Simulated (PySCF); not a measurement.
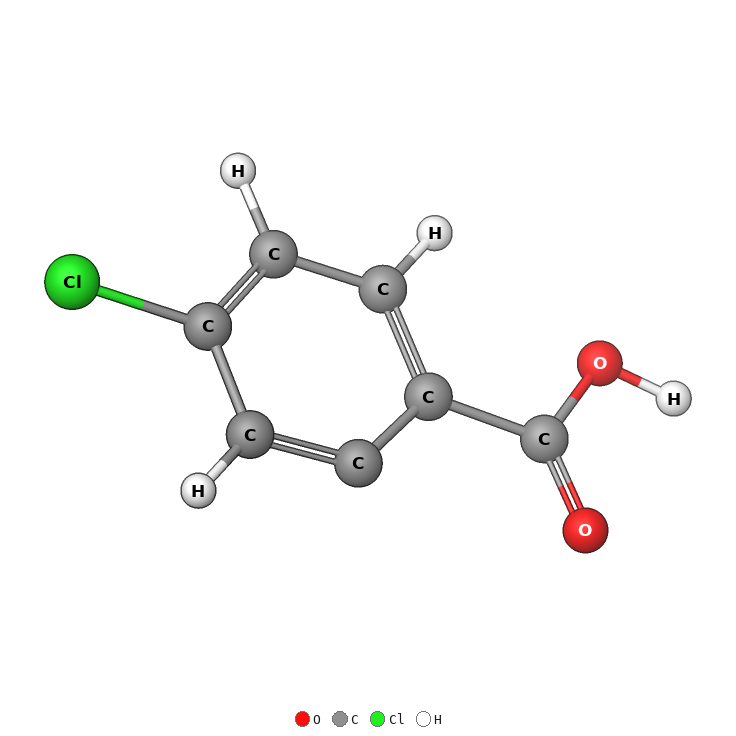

Charge 0, doublet. The computed structure is the end point of a PBE0-D3(BJ)/def2-SVP optimisation. No frequency run is at hand to confirm it as a minimum. Properties computed with UKS B3LYP, IGLO-III on C Cl O, pcH-1 on H, non-relativistic (PySCF 2.14.0).

Computed properties:

The species is C₇H₄ClO₂ (`O=C(O)c1[c]cc(Cl)cc1`).
- ⟨S²⟩ of the determinant: 0.758
- isotropic g value: 2.00270

Run time: the PySCF run behind this (14 atoms in its input) took 2.1 min of wall time on one thread (processor not recorded).
